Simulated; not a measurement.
# Single-point calculation, with input and output: EuBrO (part 1 of 4)

- system: EuBrO (P4/nmm, 6 atoms in the cell)
- method: DFT PBEsol, scalar-relativistic, plane waves, PAW, spin-polarised

The structure was built on a prototype by a generator; it need not be a known phase. It belongs to a series of runs on one base structure; here: site moments held. Figures and captions count atoms from 1; the log counts them from 0 in places.

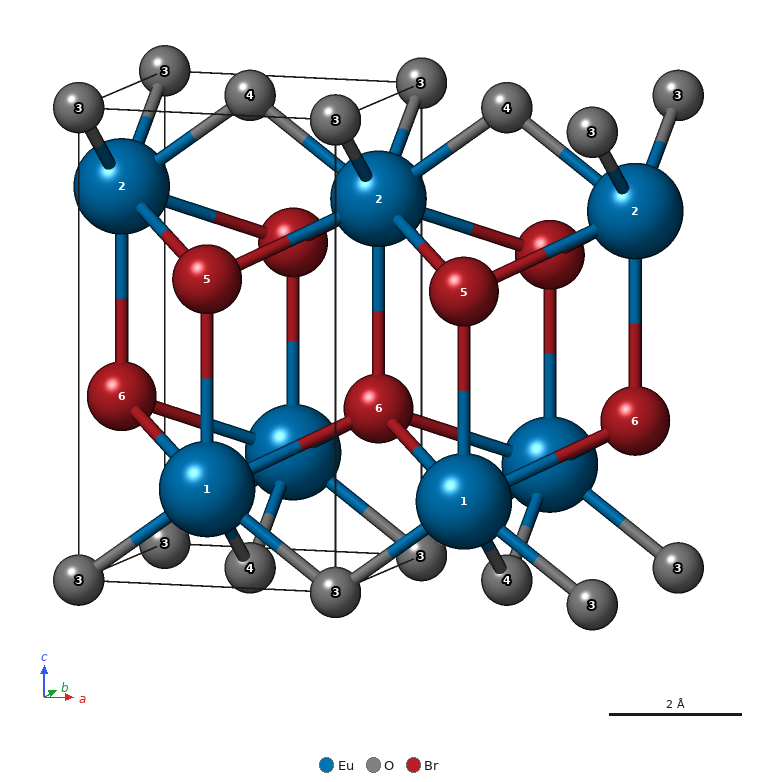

*The input geometry (ball-and-stick view of the cell of the calculation, repeated 2 × 1 × 1, seen slightly off an axis; atoms are numbered from 1 in the order of the input).*

## The input
```yaml
crystal:
  lattice:
    - [4.12130988, 0.0, 0.0]
    - [0.0, 4.12130988, 0.0]
    - [0.0, 0.0, 7.2659395]
  atoms:
    - { symbol: Eu, position: [0.5, 0.0, 0.2058], spin: 1.89 }
    - { symbol: Eu, position: [0.0, 0.5, 0.7942], spin: 1.89 }
    - { symbol: O, position: [0.0, 0.0, 0.0] }
    - { symbol: O, position: [0.5, 0.5, 0.0] }
    - { symbol: Br, position: [0.5, 0.0, 0.6497] }
    - { symbol: Br, position: [0.0, 0.5, 0.3503] }
basis:
  ecutwfc: 420
  ecutrho_ratio: 4
kpoints:
  mp_grid: { grid: [5, 5, 3] }
hamiltonian:
  xc: pbesol
scf:
  occupations: { method: gaussian, width: 0.05 }
  lower_state_search: "off"
  max_iter: 150
output:
  forces: true
  stress: true
  eigenvalues: true
  populations: true
  hubbard: { sites: [{ site: 0, l: f }, { site: 1, l: f }] }
magnetization:
  spin_polarized: true
  spin_locking: { lock_spins: true }
```

Machine: 4 threads of Arm Neoverse V1, 24 GiB of memory available, shared host.

Run as:
```bash
dft run input.yaml --threads 4 --pin off --max-ram 6144MiB --backend cpu --events-out ev --progress --plain --runs-dir out
```

## What the program printed
```
Warning: output.stress: scf.convergence.dr2_threshold = 1e-7 eV (the SCF's general default) is looser than the 6e-10 eV advised for a printed stress (1e-10 eV for each atom of the cell: 6). What an SCF threshold leaves in a stress goes as its square root, and in the free energy as the threshold itself, and one threshold admits the most on a small cell: of the crystals measured, under no hybrid functional and no lock of the moments, on runs that ended without the residual-converged pass, on stresses that held no estimate of that error, the worst erred by over 100 MPa in a component at 1e-7 eV an atom and by under 5 at 1e-10. Set scf.convergence.dr2_threshold to 6e-10 eV or tighter. The threshold is an SCF's pass mark: one that does not reach it within its budget of iterations ends unconverged, or closes short of it on a stop that the run arms, and scf.convergence.dr2_threshold's page says what that costs each kind of run
Warning: output.stress: the lock of the moments that magnetization.spin_locking holds to the close lets an SCF meet its threshold on dr2 anywhere within the lock's freeze window, and the stress can move with the moments there: no threshold on dr2 bounds that. The window is the square root of the freeze energy over magnetization.spin_locking.lambda. Set magnetization.spin_locking.freeze_energy_tol to 1e-7 of magnetization.spin_locking.lambda or tighter (1e-7 eV at magnetization.spin_locking.lambda's default), and hold the SCF's own gates tight with it: the threshold on dr2 and, on a non-collinear run, whose gate on the magnetisation can be let go, scf.convergence.magnetization_residual_energy_tol, under 2e-7 eV over the cell's volume in cubic angstroms (a run under these bars is not thereby shown to hold its stress)
Eu: projections on atomic orbitals take those of the free atom [Kr 4d10] 4f7 5s2 5p6 5d0 6s2, of charge +0.00 (hamiltonian.pseudopotentials.projection_atoms); the dataset's partial waves leave at most 1.0e-3 of an orbital's norm unspanned inside its sphere
band count auto-derived: 43, from the close of a first SCF at 39 (N_el = 60.0; filled up to band 30; 39 by the electrons, moments and atoms)
Engine: dft, aarch64-unknown-linux-gnu
Pseudopotentials: kind: paw
Pseudopotential: Eu, paw, valence charge 17, recommended cutoff 420 eV (normal), Eu.paw
Pseudopotential: O, paw, valence charge 6, recommended cutoff 420 eV (normal), O.paw
Pseudopotential: Br, paw, valence charge 7, recommended cutoff 420 eV (normal), Br.paw
Functional definition: PBEsol
  exchange = pbesol_x
  correlation = pbesol_c
Crystal: 6 atoms, lattice volume = 123.413 Å³
Basis set: ecut = 420 eV, 2393 PW (Γ), exchange–correlation on 60×60×100 points (8 copies of the dense FFT grid, shifted against one another)
Bands: 39, of which v1, the nominal top of the filled ones, is band 30 counted from 1 (29 counted from 0)
Symmetry: 16 space group operations
Space group: P4/nmm (ITA 129), of the structure as read, at distance tolerance 5.0e-5 Å
Magnetic group: BNS 129.411 (UNI 1071), of the structure as read, at distance tolerance 5.0e-5 Å
k-points: 12 of 75
Non-local potential: Eu, projectors of the file, l = 0: 3, l = 1: 2, l = 2: 2, l = 3: 3
Non-local potential: O, projectors of the file, l = 0: 2, l = 1: 2, l = 2: 1
Non-local potential: Br, projectors of the file, l = 0: 2, l = 1: 2, l = 2: 2
PAW form: soft (Blöchl's): semilocal exchange-correlation on the pseudo side does not see the compensation charge
PAW frozen core: Eu, regenerated for the run's functional, and the local potential with it (the file was generated under x = pbe(κ = 0.804, μ = 0.2195149727645171), c = pbe(β = 0.06672455060314922))
PAW frozen core: O, regenerated for the run's functional, and the local potential with it (the file was generated under x = pbe(κ = 0.804, μ = 0.2195149727645171), c = pbe(β = 0.06672455060314922))
PAW frozen core: Br, regenerated for the run's functional, and the local potential with it (the file was generated under x = pbe(κ = 0.804, μ = 0.2195149727645171), c = pbe(β = 0.06672455060314922))
PAW one-centre angular grid: Eu, 590 points (default); XC on 64 Gauss nodes
PAW one-centre angular grid: O, 110 points (default); XC on 64 Gauss nodes
PAW one-centre angular grid: Br, 110 points (default); XC on 64 Gauss nodes
Initial density: superposition of atomic densities (chi_scale 0.1, normalization cell)
Starting moments: Σ|m| = 3.78 μB on 2 of 6 sites
Initial wavefunctions: pseudopotential atomic-orbital guess
Functional: x = pbesol(κ = 0.804, μ = 0.12345679012345678), c = pbesol(β = 0.046)
```

Run time: the run behind this (6 atoms in its input) took 18 s (wall time) on 4 threads of Arm Neoverse V1. The machine was shared, and the program was a development build.
